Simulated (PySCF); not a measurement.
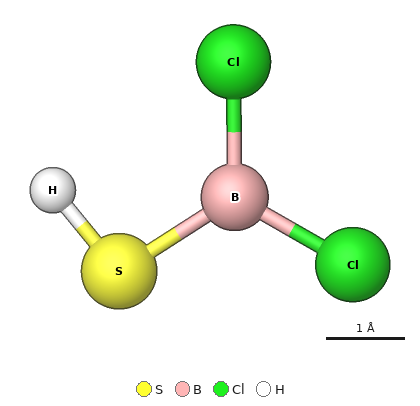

Figure 1. The structure (ball-and-stick view, seen on its broad side).

**BHSCl2: single-point calculation**

System: BHSCl2.
Method: MP2/def2-TZVPP, RHF (PySCF 2.14.0).

The geometry was optimised with PBE0-D4/def2-TZVP.

The input (input.py)
```python
from pyscf import gto, mp

mol = gto.Mole()
mol.atom = '''
S     -0.110122     2.619281     0.355696
B      0.452272    -0.710027     0.336288
Cl     2.618253    -1.904317     2.520917
Cl    -1.063544    -2.766882    -1.754531
H     -1.804919     2.626944    -1.533868
'''
mol.basis = 'def2-tzvpp'
mol.unit = 'bohr'
mol.charge = 0
mol.max_memory = 1860
mol.verbose = 3
mol.build()

mf = mol.RHF()
mf.conv_tol = 1e-10
mf.kernel()
if not mf.converged:
    mf = mf.newton().run(mf.mo_coeff, mf.mo_occ)

pt = mp.MP2(mf, frozen=16).run()
etot = pt.e_tot
print('E(%s) = %.9f' % ('MP2', etot))
```

Launched with:
```bash
OMP_NUM_THREADS=1 python input.py
```

Output
```
converged SCF energy = -1341.95648625424
E(RMP2) = -1342.60801644505  E_corr = -0.651530190810012
E(SCS-RMP2) = -1342.59612405154  E_corr = -0.639637797306028
E(MP2) = -1342.608016445
```

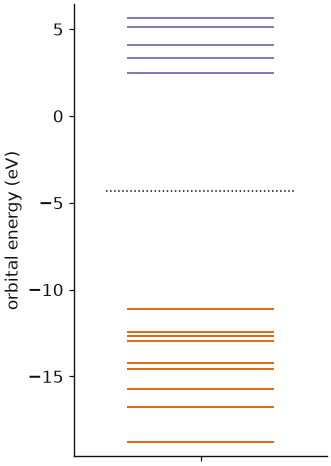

Figure 2. Orbital energies near the frontier (SCF reference); the dotted line parts filled from empty levels, and levels within 0.02 eV of each other stand side by side. Highest filled −11.12 eV, lowest empty 2.47 eV, 13.59 eV apart.

Summary

- outcome: converged
- total energy: −1342.608016 hartree
- SCF energy: −1341.956486 hartree
- correlation energy: −0.651530 hartree
- basis functions: 171
- HOMO of the SCF reference: −11.12 eV
- LUMO of the SCF reference: 2.47 eV
- hardware: 1 thread of Intel Xeon @ 2.50GHz (Skylake/Cascade Lake), 96 GiB of memory available, shared host
- wall time: 16 s
- peak memory: 1.1 GiB
